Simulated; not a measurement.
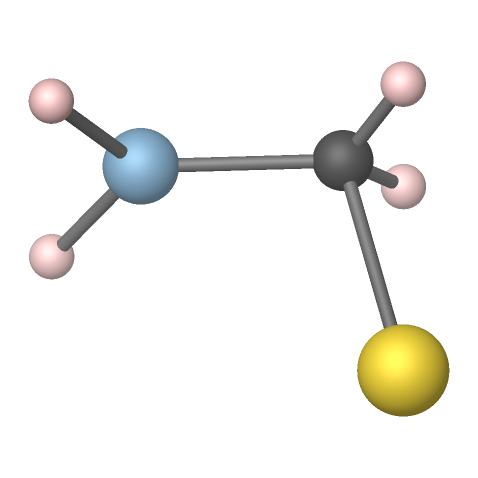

The picture shows a molecular structure as a ball-and-stick model. Every bond is drawn as one stick, whatever its order. Colours: sodium yellow, carbon dark grey, aluminium light blue, hydrogen pink.

Computed geometry: PBE0-D4/def2-TZVP optimisation. No frequency run is at hand to confirm it as a minimum.

> What is the molecular formula?

CH4AlNa, 7 atoms: 1 carbon, 4 hydrogen, 1 aluminium and 1 sodium.

> How many sets of symmetry-equivalent atoms are there?

5: 1 Na, 1 C, 1 Al, 2 H, 2 H.

The parts below concern this one geometry. Atoms keep their numbers from picture to picture.

**Geometry**

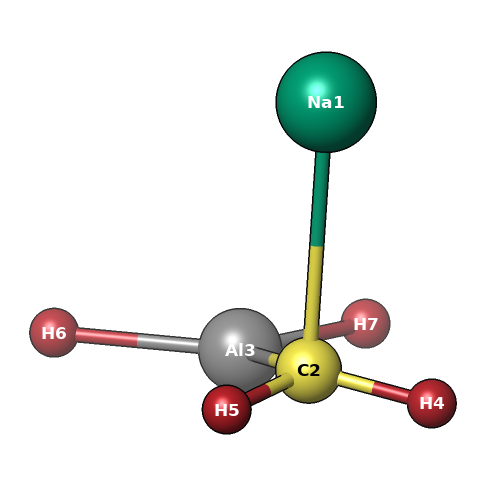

Al3 lies behind C2. The molecule seen a little off the C2–Al3 bond, C2 in front. Distant atoms are faded towards the background colour. No frequency run is at hand to confirm it as a minimum.

> What is the torsion angle Na1–C2–Al3–H6? The sign is positive where the front bond must turn clockwise to cover the back bond.

−85°, about perpendicular.

**Dipole moment**

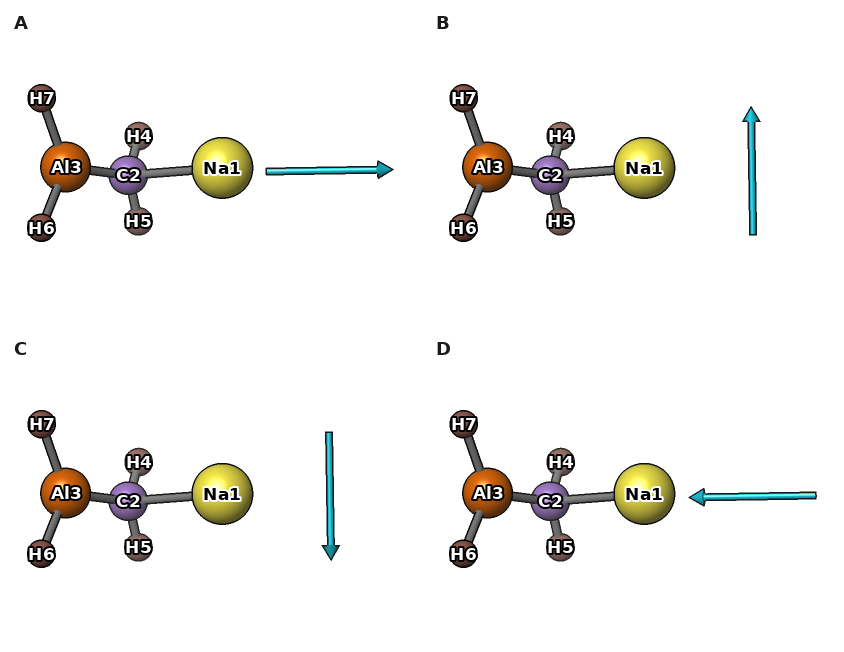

The same molecule four times, each with an arrow. No frequency run is at hand to confirm it as a minimum. Properties computed with RKS PBE0-D4/def2-TZVP.

> Which arrow points along the dipole moment, from the negative to the positive end?

A. The dipole moment is 7.60 D; it points from the side of H6, H7 to the side of Na1 (the outermost atoms at the two ends).

**Electronic properties**

No frequency run is at hand to confirm it as a minimum. Properties computed with RKS PBE0-D4/def2-TZVPP.

Predict the main results.

- HOMO energy (Kohn–Sham orbital): −5.21 eV
- LUMO energy (Kohn–Sham orbital): −1.64 eV
- HOMO–LUMO gap: 3.58 eV
- dispersion correction: −9.2 kJ/mol

**Charges**

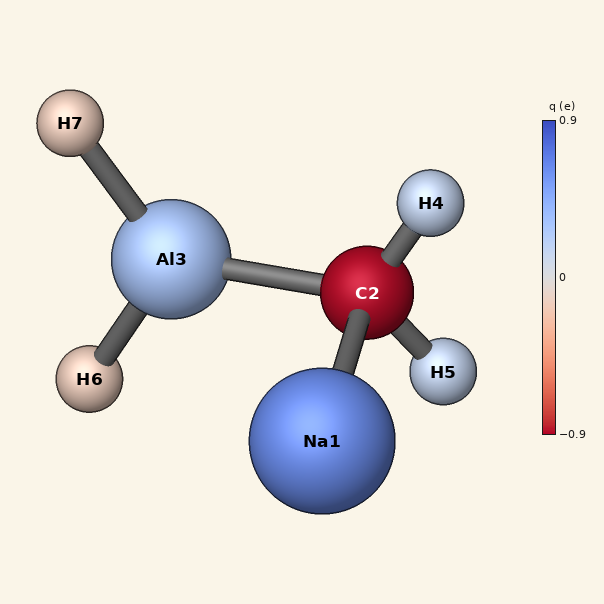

Atoms are coloured by their Mulliken charges. No frequency run is at hand to confirm it as a minimum. Method: RKS PBE0-D4/def2-TZVP.

> Which atom carries the highest charge (most positive or least negative)?

Na1 (0.60 e).

> And the lowest?

C2 (−0.88 e).

Give the Mulliken charges atom by atom.

| atom | value (e) |
| --- | --- |
| Na1 | 0.60 |
| C2 | −0.88 |
| Al3 | 0.28 |
| H4 | 0.14 |
| H5 | 0.14 |
| H6 | −0.14 |
| H7 | −0.14 |

Mulliken values depend strongly on the basis set and can even reverse the polarity of a bond.

Wall times with 7 atoms in the input: PBE0-D4/def2-TZVPP, 1.9 s; PBE0-D4/def2-TZVP, 11 s. They ran on 2 threads of Intel Xeon Platinum 8488C. Launch command: `dft run in.yaml --threads 2 --pin off --events-out ev --progress --plain --max-ram 4352MiB`. Each time covers all that its run computed. The hosts were shared, so the times are rough. The program was a development build.
